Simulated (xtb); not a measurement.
## Run report: C2H7ISn, energy and gradient calculation

The run: energy and gradient calculation of C2H7ISn. Method and program: GFN2-xTB (xtb 6.7.1).

A bond length was changed on purpose from its optimised value.

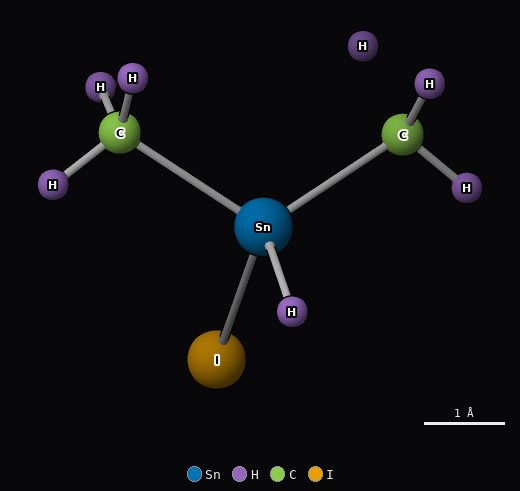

Figure 1. The structure as given in the input (ball-and-stick view, seen at a tilt). Sticks mark near contacts. Bond lengths as drawn: C–H 1.08 Å, C–Sn 2.18 Å, H–Sn 1.71 Å and I–Sn 2.68 Å.

Input file (start.xyz):
```
11

Sn    -0.24494    -0.47096     1.39946
H     -0.33340    -0.62352     3.10493
C      1.80428    -0.62087     0.66364
H      2.40304     0.19289     1.05357
H      1.78376    -0.52758    -1.28672
H      2.24299    -1.56403     0.96773
C     -1.36725     1.24758     0.65948
H     -2.39086     1.20743     1.01291
H     -1.36632     1.22920    -0.42532
H     -0.90887     2.16692     1.00074
I     -1.53123    -2.65166     0.51767
```

Run on 1 thread of Arm Neoverse N1, 90 GiB of memory available, shared host.

Launch command:
```bash
xtb start.xyz --grad > xtb.out
```

Log:
```
* xtb version 6.7.1
   ID    Z sym.   atoms
    1   50 Sn     1
    2    1 H      2, 4-6, 8-10
    3    6 C      3, 7
    4   53 I      11

           -------------------------------------------------
          |                Calculation Setup                |
           -------------------------------------------------

          program call               : xtb start.xyz --grad
          coordinate file            : start.xyz
          omp threads                :                     1

molecular fragmentation (1/2 indicates fragments):
11112111111
# atoms in fragment 1/2:    10     1
 fragment masses (1/2) :      275.68        1.01
CMA distance (Bohr)    :   6.616
constraining FC (au)   :  0.0500

           -------------------------------------------------
          |                 G F N 2 - x T B                 |
           -------------------------------------------------

      * Hamiltonian:
        H0-scaling (s, p, d)           1.850000    2.230000    2.230000
        zeta-weighting                 0.500000
      * Dispersion:
        s8                             2.700000
        a1                             0.520000
        a2                             5.000000
        s9                             5.000000
      * Repulsion:
        kExp                           1.500000    1.000000
        rExp                           1.000000
      * Coulomb:
        alpha                          2.000000
        third order                    shell-resolved
        anisotropic                    true
        a3                             3.000000
        a5                             4.000000
        cn-shift                       1.200000
        cn-exp                         4.000000
        max-rad                        5.000000

          ...................................................
          :                      SETUP                      :
          :.................................................:
          :  # basis functions                  35          :
          :  # atomic orbitals                  33          :
          :  # shells                           17          :
          :  # electrons                        26          :
          :  max. iterations                   250          :
          :  Hamiltonian                  GFN2-xTB          :
          :  restarted?                      false          :
          :  GBSA solvation                  false          :
          :  PC potential                    false          :
          :  electronic temp.          300.0000000     K    :
          :  accuracy                    1.0000000          :
          :  -> integral cutoff          0.2500000E+02      :
          :  -> integral neglect         0.1000000E-07      :
          :  -> SCF convergence          0.1000000E-05 Eh   :
          :  -> wf. convergence          0.1000000E-03 e    :
          :  Broyden damping             0.4000000          :
          :  net charge                          0          :
          :  unpaired electrons                  0          :
          ...................................................

 iter      E             dE          RMSdq      gap      omega  full diag
   1    -12.5380787 -0.125381E+02  0.130E+01    2.36       0.0  T
   2    -11.0190140  0.151906E+01  0.254E+01    1.18       1.0  T
   3    -13.3398208 -0.232081E+01  0.133E+01    2.35       1.0  T
   4    -13.6661628 -0.326342E+00  0.469E+00    2.05       1.0  T
   5    -13.6879080 -0.217452E-01  0.482E+00    2.58       1.0  T
   6    -13.6859105  0.199745E-02  0.485E+00    2.39       1.0  T
   7    -13.7665730 -0.806625E-01  0.142E+00    2.52       1.0  T
   8    -13.7699185 -0.334546E-02  0.560E-01    2.46       1.0  T
   9    -13.7700606 -0.142092E-03  0.406E-01    2.48       1.0  T
  10    -13.7696158  0.444812E-03  0.498E-01    2.47       1.0  T
  11    -13.7702870 -0.671262E-03  0.199E-01    2.46       1.0  T
  12    -13.7703251 -0.380591E-04  0.821E-02    2.48       1.0  T
  13    -13.7703252 -0.128313E-06  0.502E-02    2.48       1.0  T
  14    -13.7703293 -0.412567E-05  0.890E-03    2.48       3.4  T
  15    -13.7703295 -0.140291E-06  0.213E-03    2.48      14.1  T
  16    -13.7703295 -0.140635E-07  0.768E-04    2.48      39.3  T
  17    -13.7703295  0.578462E-09  0.814E-04    2.48      37.1  T

   *** convergence criteria satisfied after 17 iterations ***

         #    Occupation            Energy/Eh            Energy/eV
      -------------------------------------------------------------
         1        2.0000           -0.7932590             -21.5857
       ...           ...                  ...                  ...
         7        2.0000           -0.4985568             -13.5664
         8        2.0000           -0.4589711             -12.4892
         9        2.0000           -0.4396599             -11.9638
        10        2.0000           -0.4360692             -11.8660
        11        2.0000           -0.4314265             -11.7397
        12        2.0000           -0.4039915             -10.9932
        13        2.0000           -0.4025199             -10.9531 (HOMO)
        14                         -0.3112755              -8.4702 (LUMO)
        15                         -0.2665267              -7.2526
        16                         -0.1287292              -3.5029
        17                         -0.1083302              -2.9478
        18                         -0.0894716              -2.4346
       ...                                ...                  ...
        33                          1.0532920              28.6615
      -------------------------------------------------------------
                  HL-Gap            0.0912444 Eh            2.4829 eV
             Fermi-level           -0.3568977 Eh           -9.7117 eV

 SCC (total)                   0 d,  0 h,  0 min,  0.011 sec
 SCC setup                      ...        0 min,  0.000 sec (  0.918%)
 Dispersion                     ...        0 min,  0.000 sec (  0.454%)
 classical contributions        ...        0 min,  0.000 sec (  0.099%)
 integral evaluation            ...        0 min,  0.001 sec ( 10.685%)
 iterations                     ...        0 min,  0.007 sec ( 65.141%)
 molecular gradient             ...        0 min,  0.002 sec ( 21.626%)
 printout                       ...        0 min,  0.000 sec (  0.932%)

         :::::::::::::::::::::::::::::::::::::::::::::::::::::
         ::                     SUMMARY                     ::
         :::::::::::::::::::::::::::::::::::::::::::::::::::::
         :: total energy             -13.666916141738 Eh    ::
         :: gradient norm              0.076804556666 Eh/a0 ::
         :: HOMO-LUMO gap              2.482886067941 eV    ::
         ::.................................................::
         :: SCC energy               -13.770299148843 Eh    ::
         :: -> isotropic ES            0.003979976716 Eh    ::
         :: -> anisotropic ES          0.001594657758 Eh    ::
         :: -> anisotropic XC          0.001506644007 Eh    ::
         :: -> dispersion             -0.007723651356 Eh    ::
         :: repulsion energy           0.103383007105 Eh    ::
         :: add. restraining           0.000000000000 Eh    ::
         :: total charge               0.000000000000 e     ::
         :::::::::::::::::::::::::::::::::::::::::::::::::::::

           -------------------------------------------------
          |                Property Printout                |
           -------------------------------------------------

    * Orbital Energies and Occupations

         #    Occupation            Energy/Eh            Energy/eV
      -------------------------------------------------------------
         1        2.0000           -0.7932590             -21.5857
         2        2.0000           -0.7211074             -19.6223
         3        2.0000           -0.6033983             -16.4193
         4        2.0000           -0.5919622             -16.1081
         5        2.0000           -0.5017781             -13.6541
         6        2.0000           -0.4990792             -13.5806
         7        2.0000           -0.4985568             -13.5664
         8        2.0000           -0.4589711             -12.4892
         9        2.0000           -0.4396599             -11.9638
        10        2.0000           -0.4360692             -11.8660
        11        2.0000           -0.4314265             -11.7397
        12        2.0000           -0.4039915             -10.9932
        13        2.0000           -0.4025199             -10.9531 (HOMO)
        14                         -0.3112755              -8.4702 (LUMO)
        15                         -0.2665267              -7.2526
        16                         -0.1287292              -3.5029
        17                         -0.1083302              -2.9478
        18                         -0.0894716              -2.4346
        19                         -0.0079339              -0.2159
        20                          0.0000815               0.0022
        21                          0.0496415               1.3508
        22                          0.0523060               1.4233
        23                          0.1134378               3.0868
        24                          0.1239441               3.3727
       ...                                ...                  ...
        33                          1.0532920              28.6615
      -------------------------------------------------------------
                  HL-Gap            0.0912444 Eh            2.4829 eV
             Fermi-level           -0.3568977 Eh           -9.7117 eV

     #   Z          covCN         q      C6AA      α(0)
     1  50          3.548     0.200   326.007    33.011
     2   1          0.923    -0.019     3.404     2.885
     3   6          2.725    -0.092    30.278     9.008
     4   1          0.926     0.054     2.275     2.359
     5   1          0.000     0.002     7.553     5.025
     6   1          0.926     0.063     2.170     2.303
     7   6          3.650    -0.130    23.350     6.941
     8   1          0.926     0.041     2.432     2.438
     9   1          0.926     0.045     2.382     2.414
    10   1          0.926     0.029     2.602     2.523
    11  53          0.873    -0.192   386.137    33.922

 Mol. C6AA /au·bohr⁶  :       3621.634383
 Mol. C8AA /au·bohr⁸  :     238156.423089
 Mol. α(0) /au        :        102.829351

Wiberg/Mayer (AO) data.
largest (>0.10) Wiberg bond orders for each atom

 ---------------------------------------------------------------------------
     #   Z sym  total        # sym  WBO       # sym  WBO       # sym  WBO
 ---------------------------------------------------------------------------
     1  50      3.133 --    11      0.903     3      0.762     2      0.674
                             7      0.655     5      0.112
     2   1      1.000 --     1      0.674     7      0.128     3      0.103
     3   6      3.921 --     4      0.984     6      0.979     5      0.858
                             1      0.762     7      0.151     2      0.103
     4   1      0.997 --     3      0.984
     5   1      1.000 --     3      0.858     1      0.112
     6   1      0.996 --     3      0.979
     7   6      3.989 --    10      0.993     8      0.986     9      0.984
                             1      0.655     3      0.151     2      0.128
     8   1      0.998 --     7      0.986
     9   1      0.998 --     7      0.984
    10   1      0.999 --     7      0.993
    11  53      1.142 --     1      0.903
 ---------------------------------------------------------------------------

Topologies differ in total number of bonds
Writing topology from bond orders to xtbtopo.mol

molecular dipole:
                 x           y           z       tot (Debye)
 q only:        0.659       0.759       0.268
   full:        1.297       2.198       0.643       6.689
molecular quadrupole (traceless):
                xx          xy          yy          xz          yz          zz
 q only:        1.520      -4.737      -4.497       1.491       0.568       2.977
  q+dip:        2.931     -13.735     -14.280       0.625       0.754      11.350
   full:        3.455     -13.728     -12.096       2.381       0.947       8.640

           -------------------------------------------------
          | TOTAL ENERGY              -13.666916141738 Eh   |
          | GRADIENT NORM               0.076804556666 Eh/α |
          | HOMO-LUMO GAP               2.482886067941 eV   |
           -------------------------------------------------

------------------------------------------------------------------------
------------------------------------------------------------------------
 total:
 *  cpu-time:     0 d,  0 h,  0 min,  0.021 sec
 * ratio c/w:     0.999 speedup
 SCF:
 *  cpu-time:     0 d,  0 h,  0 min,  0.011 sec
 * ratio c/w:     0.999 speedup
```

Standard error:
```
normal termination of xtb
```

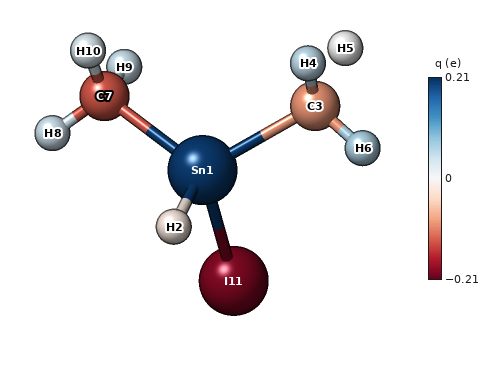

Figure 2. Mulliken charges, as the colour of each atom (ball-and-stick view, seen at a tilt; atoms are numbered from 1 in the order of the input). By element: Sn +0.20, H −0.02 to +0.06, C −0.13 to −0.09 and I −0.19 e.

Summary:

- outcome: converged
- electrons treated: 26
- total energy: −13.666916 hartree
- dispersion energy: −0.007724 hartree
- basis functions: 35
- largest force: 3.354 eV/Å
- HOMO: −10.95 eV
- LUMO: −8.47 eV
- dipole moment: 6.69 D
- peak memory: 0.072 GiB
